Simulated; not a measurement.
**C₇H₁₈O₄Ti: geometry relaxation (part 3 of 4)**

The same run, continued: C₇H₁₈O₄Ti (Ti(OtBu)(OMe)3); RKS PBE-D4/def2-SVP. The geometry: GFN2-xTB start.

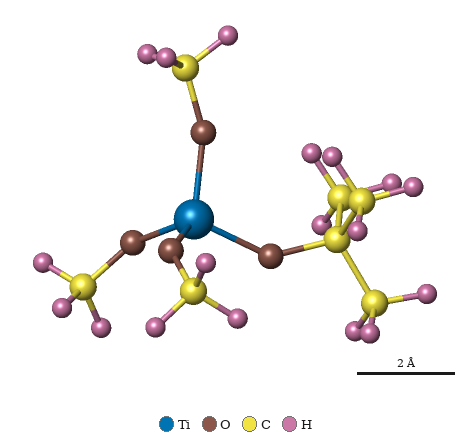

Figure 1. The geometry at step 22 of the log (ball-and-stick view, seen at a tilt).

### Trajectory as extended XYZ, continued
```
30
Properties=species:S:1:pos:R:3:forces:R:3 step=17 energy=-38823.17480
Ti   -0.3953    0.3514   -1.0408   -0.0100   0.0143   0.0175
O    -0.3635   -0.0761    0.7099    0.0270  -0.0199   0.0070
C     0.4417   -0.7586    1.6734    0.0051   0.0030  -0.0326
C     1.8187   -0.0750    1.7296   -0.0340   0.0036   0.0181
C    -0.2815   -0.6563    3.0233   -0.0114   0.0048   0.0169
C     0.5797   -2.2251    1.2299   -0.0002   0.0189   0.0240
H     2.4835   -0.5670    2.4689   -0.0065   0.0034  -0.0124
H     2.3016   -0.1184    0.7330    0.0046  -0.0011  -0.0080
H     1.7068    0.9911    2.0164    0.0014  -0.0234  -0.0019
H    -0.4109    0.4072    3.3094    0.0021  -0.0188  -0.0034
H     0.2916   -1.1685    3.8234   -0.0091   0.0075  -0.0133
H    -1.2860   -1.1206    2.9567    0.0173   0.0091  -0.0003
H     1.0676   -2.2744    0.2355    0.0025   0.0001  -0.0020
H    -0.4199   -2.6984    1.1518    0.0116   0.0073   0.0031
H     1.1885   -2.8073    1.9516   -0.0058   0.0055  -0.0106
O     1.1305   -0.2008   -1.8148    0.0267   0.0007  -0.0123
C     2.0732   -0.3421   -2.8283   -0.0096  -0.0014   0.0073
H     1.6744   -0.9482   -3.6748   -0.0004  -0.0029  -0.0004
H     2.9849   -0.8561   -2.4454   -0.0040   0.0008  -0.0016
H     2.3901    0.6465   -3.2352   -0.0016  -0.0002   0.0036
O    -0.5664    2.1435   -1.1149    0.0008  -0.0028   0.0047
C    -0.6421    3.2624   -0.2829    0.0277  -0.0041  -0.0174
H    -0.6228    2.9743    0.7944   -0.0038  -0.0003   0.0120
H    -1.5809    3.8317   -0.4701   -0.0136   0.0100  -0.0012
H     0.2111    3.9559   -0.4693   -0.0122  -0.0132   0.0029
O    -1.8200   -0.3972   -1.8519   -0.0181  -0.0084   0.0005
C    -3.1903   -0.3297   -2.0901    0.0158  -0.0040  -0.0064
H    -3.7721   -0.7862   -1.2547   -0.0028   0.0035  -0.0036
H    -3.4554   -0.8818   -3.0220    0.0048   0.0071   0.0102
H    -3.5370    0.7239   -2.2121   -0.0043   0.0011  -0.0005
30
Properties=species:S:1:pos:R:3:forces:R:3 step=18 energy=-38823.17530
Ti   -0.4058    0.3401   -1.0438   -0.0105   0.0115   0.0023
O    -0.3772   -0.1010    0.7034    0.0349  -0.0318   0.0228
C     0.4438   -0.7596    1.6710    0.0035   0.0151  -0.0366
C     1.8105   -0.0543    1.7122   -0.0283  -0.0101   0.0151
C    -0.2749   -0.6515    3.0230   -0.0003  -0.0043   0.0126
C     0.6035   -2.2292    1.2448   -0.0099   0.0242   0.0162
H     2.4883   -0.5324    2.4489   -0.0067   0.0063  -0.0105
H     2.2867   -0.0970    0.7121    0.0006  -0.0011  -0.0015
H     1.6855    1.0114    1.9938   -0.0003  -0.0149  -0.0022
H    -0.4158    0.4130    3.2989    0.0015  -0.0129  -0.0038
H     0.3082   -1.1484    3.8254   -0.0098   0.0069  -0.0101
H    -1.2738   -1.1286    2.9656    0.0132   0.0058  -0.0002
H     1.0844   -2.2819    0.2471    0.0010  -0.0010   0.0006
H    -0.3887   -2.7199    1.1801    0.0138   0.0064   0.0010
H     1.2277   -2.7928    1.9684   -0.0099   0.0124  -0.0117
O     1.1200   -0.2090   -1.8196    0.0231   0.0018  -0.0070
C     2.0707   -0.3601   -2.8239   -0.0068   0.0000   0.0068
H     1.6742   -0.9626   -3.6741    0.0013   0.0021   0.0019
H     2.9736   -0.8832   -2.4319   -0.0063   0.0030  -0.0046
H     2.4016    0.6257   -3.2272   -0.0044  -0.0083   0.0034
O    -0.5697    2.1337   -1.1021    0.0004   0.0012   0.0109
C    -0.6444    3.2451   -0.2599    0.0150   0.0039  -0.0037
H    -0.6578    2.9452    0.8153   -0.0019   0.0069  -0.0153
H    -1.5679    3.8347   -0.4644    0.0077  -0.0034   0.0044
H     0.2265    3.9242   -0.4175   -0.0224  -0.0209   0.0049
O    -1.8338   -0.3948   -1.8622   -0.0293  -0.0058   0.0033
C    -3.2011   -0.3074   -2.1133    0.0170  -0.0008  -0.0095
H    -3.7968   -0.7747   -1.2934    0.0052   0.0097  -0.0111
H    -3.4622   -0.8376   -3.0592    0.0074   0.0106   0.0185
H    -3.5354    0.7527   -2.2176    0.0013  -0.0127   0.0030
30
Properties=species:S:1:pos:R:3:forces:R:3 step=19 energy=-38823.17571
Ti   -0.4112    0.3319   -1.0431   -0.0121   0.0087  -0.0073
O    -0.3833   -0.1160    0.7020    0.0316  -0.0195   0.0329
C     0.4467   -0.7597    1.6720   -0.0055   0.0067  -0.0501
C     1.8062   -0.0403    1.7064   -0.0263  -0.0184   0.0091
C    -0.2709   -0.6523    3.0247    0.0049  -0.0029   0.0033
C     0.6203   -2.2294    1.2522   -0.0017   0.0212   0.0203
H     2.4917   -0.5100    2.4411   -0.0052   0.0058  -0.0056
H     2.2790   -0.0807    0.7044   -0.0014  -0.0010   0.0016
H     1.6718    1.0244    1.9862   -0.0013  -0.0057  -0.0006
H    -0.4209    0.4120    3.2960    0.0000  -0.0071  -0.0014
H     0.3173   -1.1404    3.8284   -0.0052   0.0043  -0.0062
H    -1.2655   -1.1384    2.9704    0.0076   0.0032   0.0000
H     1.0987   -2.2822    0.2533    0.0003   0.0013   0.0028
H    -0.3665   -2.7315    1.1933    0.0118   0.0085   0.0017
H     1.2527   -2.7817    1.9770   -0.0067   0.0036  -0.0095
O     1.1143   -0.2155   -1.8208    0.0211   0.0032  -0.0030
C     2.0654   -0.3729   -2.8236   -0.0102   0.0003   0.0048
H     1.6670   -0.9747   -3.6734    0.0006   0.0001   0.0008
H     2.9655   -0.8994   -2.4300   -0.0052   0.0021  -0.0030
H     2.4009    0.6106   -3.2283   -0.0025  -0.0051   0.0027
O    -0.5717    2.1260   -1.0941    0.0000   0.0012   0.0098
C    -0.6471    3.2342   -0.2480    0.0067   0.0077   0.0051
H    -0.6853    2.9295    0.8255   -0.0006   0.0091  -0.0245
H    -1.5586    3.8377   -0.4674    0.0176  -0.0097   0.0067
H     0.2362    3.9019   -0.3852   -0.0245  -0.0198   0.0035
O    -1.8420   -0.3958   -1.8636   -0.0299  -0.0045   0.0036
C    -3.2056   -0.2912   -2.1285    0.0195   0.0034  -0.0038
H    -3.8149   -0.7570   -1.3178    0.0061   0.0082  -0.0103
H    -3.4631   -0.8121   -3.0804    0.0076   0.0074   0.0141
H    -3.5271    0.7732   -2.2288    0.0029  -0.0123   0.0025
30
Properties=species:S:1:pos:R:3:forces:R:3 step=21 energy=-38823.17706
Ti   -0.4295    0.3045   -1.0332   -0.0092   0.0014  -0.0223
O    -0.3984   -0.1591    0.7077    0.0277  -0.0142   0.0442
C     0.4585   -0.7614    1.6802   -0.0090  -0.0032  -0.0348
C     1.7915    0.0063    1.7030   -0.0162  -0.0160   0.0039
C    -0.2575   -0.6666    3.0348   -0.0028   0.0044   0.0034
C     0.6828   -2.2279    1.2754    0.0015   0.0069   0.0149
H     2.4963   -0.4312    2.4395   -0.0113   0.0076  -0.0070
H     2.2626   -0.0278    0.6998   -0.0018   0.0006   0.0036
H     1.6202    1.0685    1.9724   -0.0003  -0.0086  -0.0008
H    -0.4445    0.3946    3.2958    0.0004  -0.0113   0.0007
H     0.3504   -1.1254    3.8411   -0.0056   0.0049  -0.0075
H    -1.2345   -1.1881    2.9887    0.0119   0.0058   0.0015
H     1.1575   -2.2738    0.2743   -0.0006  -0.0001   0.0018
H    -0.2856   -2.7662    1.2271    0.0182   0.0135   0.0025
H     1.3389   -2.7494    2.0022   -0.0102   0.0056  -0.0118
O     1.0952   -0.2355   -1.8185    0.0125   0.0092   0.0060
C     2.0326   -0.4167   -2.8298   -0.0121  -0.0028  -0.0030
H     1.6184   -1.0241   -3.6679   -0.0006   0.0010   0.0010
H     2.9312   -0.9485   -2.4401   -0.0012  -0.0005   0.0004
H     2.3747    0.5579   -3.2499   -0.0010  -0.0023   0.0008
O    -0.5847    2.0989   -1.0693    0.0012  -0.0014  -0.0007
C    -0.6561    3.2018   -0.2169   -0.0016   0.0417   0.0357
H    -0.7554    2.8899    0.8519    0.0056   0.0206  -0.0587
H    -1.5339    3.8422   -0.4722    0.0468  -0.0309   0.0177
H     0.2583    3.8367   -0.3065   -0.0520  -0.0334   0.0040
O    -1.8683   -0.4072   -1.8539   -0.1027   0.0058  -0.0167
C    -3.2128   -0.2326   -2.1849    0.0580   0.0055   0.0354
H    -3.8830   -0.6696   -1.4055    0.0316   0.0210  -0.0332
H    -3.4500   -0.7377   -3.1501    0.0108   0.0027   0.0104
H    -3.4750    0.8476   -2.2952    0.0119  -0.0335   0.0086
30
Properties=species:S:1:pos:R:3:forces:R:3 step=22 energy=-38823.17792
Ti   -0.4405    0.2904   -1.0212   -0.0056   0.0024  -0.0077
O    -0.4050   -0.1771    0.7194    0.0238  -0.0208   0.0309
C     0.4651   -0.7630    1.6898    0.0135   0.0077  -0.0314
C     1.7829    0.0308    1.7106   -0.0131   0.0051   0.0224
C    -0.2495   -0.6813    3.0460   -0.0164  -0.0037   0.0149
C     0.7196   -2.2245    1.2843   -0.0214  -0.0051   0.0236
H     2.4959   -0.3895    2.4498   -0.0186   0.0109  -0.0169
H     2.2559    0.0032    0.7081   -0.0013  -0.0004   0.0003
H     1.5896    1.0909    1.9765    0.0059  -0.0261  -0.0045
H    -0.4577    0.3765    3.3068    0.0059  -0.0269  -0.0056
H     0.3699   -1.1271    3.8515   -0.0134   0.0097  -0.0161
H    -1.2162   -1.2229    3.0029    0.0268   0.0144   0.0019
H     1.1924   -2.2609    0.2819   -0.0025   0.0031   0.0027
H    -0.2382   -2.7824    1.2388    0.0303   0.0156   0.0009
H     1.3883   -2.7328    2.0094   -0.0161   0.0126  -0.0159
O     1.0842   -0.2433   -1.8113    0.0216   0.0092  -0.0015
C     2.0039   -0.4424   -2.8356   -0.0140  -0.0045  -0.0063
H     1.5726   -1.0566   -3.6604    0.0018   0.0055   0.0077
H     2.9055   -0.9753   -2.4543   -0.0039  -0.0004   0.0001
H     2.3455    0.5253   -3.2723   -0.0042  -0.0067   0.0040
O    -0.5976    2.0844   -1.0574    0.0008  -0.0029  -0.0058
C    -0.6609    3.1884   -0.2060    0.0075   0.0504   0.0351
H    -0.7683    2.8788    0.8623    0.0051   0.0164  -0.0483
H    -1.5302    3.8381   -0.4653    0.0380  -0.0289   0.0135
H     0.2605    3.8138   -0.2917   -0.0524  -0.0348   0.0030
O    -1.8813   -0.4192   -1.8394   -0.1980   0.0229  -0.0493
C    -3.2088   -0.1996   -2.2214    0.1009  -0.0026   0.0783
H    -3.9214   -0.6109   -1.4637    0.0679   0.0399  -0.0683
H    -3.4270   -0.7015   -3.1929    0.0121   0.0052   0.0209
H    -3.4291    0.8895   -2.3452    0.0188  -0.0669   0.0175
30
Properties=species:S:1:pos:R:3:forces:R:3 step=24 energy=-38823.18141
Ti   -0.4583    0.2785   -0.9864   -0.0038   0.0015   0.0077
O    -0.4079   -0.1906    0.7549    0.0029  -0.0066  -0.0022
C     0.4813   -0.7638    1.7143    0.0273   0.0114  -0.0212
C     1.7791    0.0609    1.7357   -0.0046   0.0041  -0.0049
C    -0.2271   -0.7124    3.0756   -0.0009  -0.0159  -0.0120
C     0.7714   -2.2136    1.2925   -0.0172  -0.0006   0.0187
H     2.5056   -0.3494    2.4661    0.0009   0.0013   0.0024
H     2.2472    0.0538    0.7303   -0.0038   0.0017   0.0073
H     1.5624    1.1124    2.0134    0.0026   0.0027   0.0000
H    -0.4597    0.3364    3.3489    0.0039  -0.0021  -0.0066
H     0.4066   -1.1512    3.8726    0.0023  -0.0006   0.0012
H    -1.1797   -1.2765    3.0314   -0.0034  -0.0010   0.0032
H     1.2376   -2.2278    0.2863   -0.0053   0.0069   0.0095
H    -0.1710   -2.7954    1.2487    0.0034  -0.0042  -0.0022
H     1.4581   -2.7108    2.0074   -0.0035   0.0023  -0.0029
O     1.0676   -0.2410   -1.7847    0.0608   0.0029  -0.0486
C     1.9373   -0.4918   -2.8433   -0.0470  -0.0063   0.0081
H     1.4555   -1.1181   -3.6318    0.0157   0.0257   0.0303
H     2.8421   -1.0357   -2.4857   -0.0105   0.0005   0.0000
H     2.2823    0.4557   -3.3208   -0.0129  -0.0203   0.0106
O    -0.6326    2.0705   -1.0397    0.0000  -0.0037   0.0071
C    -0.6865    3.1850   -0.1998   -0.0086  -0.0094  -0.0084
H    -0.7680    2.8882    0.8724    0.0004   0.0007   0.0027
H    -1.5658    3.8226   -0.4478   -0.0013   0.0004   0.0012
H     0.2256    3.8149   -0.3143    0.0070   0.0066   0.0006
O    -1.8982   -0.4433   -1.7973   -0.2092   0.0449  -0.0737
C    -3.1745   -0.1489   -2.2918    0.0800  -0.0457   0.0949
H    -3.9701   -0.5228   -1.5993    0.0937   0.0450  -0.0792
H    -3.3374   -0.6360   -3.2821    0.0182   0.0055   0.0361
H    -3.3231    0.9503   -2.4258    0.0130  -0.0475   0.0204
30
Properties=species:S:1:pos:R:3:forces:R:3 step=25 energy=-38823.18257
Ti   -0.4637    0.2762   -0.9758   -0.0026  -0.0033   0.0039
O    -0.4063   -0.1954    0.7645    0.0115  -0.0092  -0.0084
C     0.4901   -0.7634    1.7201   -0.0248  -0.0133   0.0198
C     1.7811    0.0720    1.7421   -0.0067  -0.0174  -0.0102
C    -0.2178   -0.7225    3.0820    0.0034   0.0194   0.0043
C     0.7850   -2.2126    1.2998    0.0195   0.0163  -0.0205
H     2.5113   -0.3335    2.4715    0.0006   0.0008   0.0014
H     2.2488    0.0700    0.7366   -0.0019   0.0007   0.0038
H     1.5568    1.1216    2.0213   -0.0036  -0.0042  -0.0001
H    -0.4570    0.3242    3.3572   -0.0022  -0.0025   0.0053
H     0.4204   -1.1585    3.8769    0.0004   0.0008   0.0024
H    -1.1667   -1.2931    3.0379    0.0047   0.0016  -0.0029
H     1.2501   -2.2230    0.2932    0.0000  -0.0094   0.0004
H    -0.1543   -2.7996    1.2562    0.0036   0.0089   0.0016
H     1.4751   -2.7067    2.0134   -0.0019   0.0046  -0.0015
O     1.0619   -0.2382   -1.7786    0.0596   0.0048  -0.0536
C     1.9139   -0.5087   -2.8471   -0.0544  -0.0045   0.0203
H     1.4146   -1.1380   -3.6219    0.0152   0.0217   0.0254
H     2.8182   -1.0577   -2.4965   -0.0077   0.0002  -0.0017
H     2.2607    0.4305   -3.3391   -0.0092  -0.0177   0.0092
O    -0.6438    2.0676   -1.0313    0.0011   0.0034   0.0084
C    -0.6982    3.1842   -0.1940   -0.0062  -0.0136  -0.0115
H    -0.7726    2.8901    0.8793   -0.0004  -0.0001   0.0051
H    -1.5818    3.8168   -0.4391   -0.0034   0.0023   0.0005
H     0.2103    3.8179   -0.3153    0.0072   0.0071   0.0002
O    -1.9049   -0.4481   -1.7827   -0.2129   0.0526  -0.0809
C    -3.1609   -0.1322   -2.3167    0.0953  -0.0497   0.1007
H    -3.9829   -0.4935   -1.6492    0.0928   0.0400  -0.0726
H    -3.3006   -0.6164   -3.3118    0.0124   0.0084   0.0344
H    -3.2870    0.9695   -2.4530    0.0103  -0.0487   0.0169
30
Properties=species:S:1:pos:R:3:forces:R:3 step=27 energy=-38823.18618
Ti   -0.4755    0.2769   -0.9469    0.0016  -0.0141  -0.0044
O    -0.4053   -0.2164    0.7863    0.0066  -0.0145   0.0053
C     0.5072   -0.7666    1.7371   -0.0070   0.0019   0.0192
C     1.7828    0.0925    1.7509   -0.0065  -0.0060   0.0008
C    -0.1923   -0.7363    3.1036   -0.0067   0.0089   0.0048
C     0.8275   -2.2097    1.3156    0.0037   0.0062  -0.0114
H     2.5243   -0.2976    2.4776   -0.0046   0.0019  -0.0050
H     2.2453    0.0977    0.7432    0.0026   0.0007  -0.0024
H     1.5400    1.1384    2.0298   -0.0004  -0.0100  -0.0021
H    -0.4493    0.3063    3.3787   -0.0001  -0.0066   0.0026
H     0.4590   -1.1590    3.8955   -0.0033   0.0032  -0.0050
H    -1.1309   -1.3246    3.0665    0.0094   0.0049  -0.0008
H     1.2875   -2.2122    0.3069    0.0018  -0.0061  -0.0032
H    -0.1010   -2.8141    1.2773    0.0064   0.0073   0.0008
H     1.5303   -2.6905    2.0260   -0.0018   0.0048  -0.0018
O     1.0493   -0.2187   -1.7657    0.0654  -0.0018  -0.0765
C     1.8442   -0.5623   -2.8584   -0.0621   0.0064   0.0325
H     1.2903   -1.2015   -3.5869    0.0175   0.0278   0.0286
H     2.7431   -1.1303   -2.5248   -0.0085  -0.0009   0.0020
H     2.2030    0.3446   -3.4005   -0.0160  -0.0246   0.0154
O    -0.6686    2.0672   -0.9976    0.0026   0.0076   0.0049
C    -0.7375    3.1851   -0.1639    0.0046   0.0032  -0.0022
H    -0.8001    2.8942    0.9112   -0.0011   0.0011   0.0003
H    -1.6337    3.8015   -0.4051   -0.0005  -0.0005   0.0005
H     0.1592    3.8351   -0.2926   -0.0060  -0.0044   0.0006
O    -1.9181   -0.4495   -1.7512   -0.2050   0.0666  -0.1086
C    -3.1125   -0.0864   -2.3905    0.1222  -0.0721   0.1043
H    -3.9982   -0.4240   -1.7985    0.0759   0.0285  -0.0541
H    -3.1818   -0.5591   -3.3986    0.0065   0.0100   0.0423
H    -3.1883    1.0194   -2.5251    0.0028  -0.0294   0.0124
30
Properties=species:S:1:pos:R:3:forces:R:3 step=28 energy=-38823.18798
Ti   -0.4795    0.2801   -0.9337   -0.0016  -0.0077   0.0082
O    -0.4053   -0.2263    0.7957   -0.0084   0.0010  -0.0054
C     0.5145   -0.7670    1.7447    0.0033   0.0018  -0.0254
C     1.7839    0.1013    1.7508   -0.0100  -0.0014   0.0104
C    -0.1819   -0.7403    3.1129    0.0121  -0.0016  -0.0018
C     0.8458   -2.2068    1.3203    0.0000  -0.0029   0.0121
H     2.5313   -0.2825    2.4745    0.0008   0.0015   0.0002
H     2.2424    0.1093    0.7411   -0.0051  -0.0029   0.0023
H     1.5342    1.1451    2.0298    0.0019   0.0021   0.0007
H    -0.4471    0.3001    3.3879    0.0021  -0.0011  -0.0017
H     0.4753   -1.1565    3.9031   -0.0001   0.0005   0.0026
H    -1.1152   -1.3366    3.0791    0.0030   0.0006  -0.0028
H     1.3016   -2.2065    0.3096   -0.0015   0.0047   0.0043
H    -0.0776   -2.8188    1.2863    0.0006  -0.0007  -0.0004
H     1.5556   -2.6809    2.0280    0.0019  -0.0038  -0.0001
O     1.0446   -0.2052   -1.7607    0.0732  -0.0103  -0.0883
C     1.8100   -0.5892   -2.8618   -0.0687   0.0122   0.0476
H     1.2281   -1.2319   -3.5649    0.0175   0.0244   0.0242
H     2.7039   -1.1684   -2.5340   -0.0097   0.0003   0.0016
H     2.1755    0.2985   -3.4303   -0.0138  -0.0222   0.0156
O    -0.6775    2.0704   -0.9783    0.0032   0.0035   0.0036
C    -0.7560    3.1873   -0.1443   -0.0011   0.0009  -0.0033
H    -0.8178    2.8962    0.9307   -0.0009  -0.0001   0.0013
H    -1.6568    3.7968   -0.3863   -0.0004  -0.0005   0.0009
H     0.1354    3.8442   -0.2720   -0.0003  -0.0005   0.0006
O    -1.9215   -0.4466   -1.7392   -0.1850   0.0629  -0.1125
C    -3.0853   -0.0685   -2.4247    0.1200  -0.0735   0.0946
H    -3.9968   -0.3975   -1.8696    0.0610   0.0199  -0.0370
H    -3.1203   -0.5378   -3.4360    0.0055   0.0084   0.0385
H    -3.1434    1.0380   -2.5584    0.0005  -0.0154   0.0094
```

The PBE-D4/def2-SVP relaxation behind this (30 atoms in its input) needed 2.9 min of wall time on 4 threads of Arm Neoverse V2. Command: `dft run in.yaml --threads 4 --pin off --events-out ev --progress --plain --max-ram 6963MiB`. The host was shared, so the time is rough. The program was a development build.
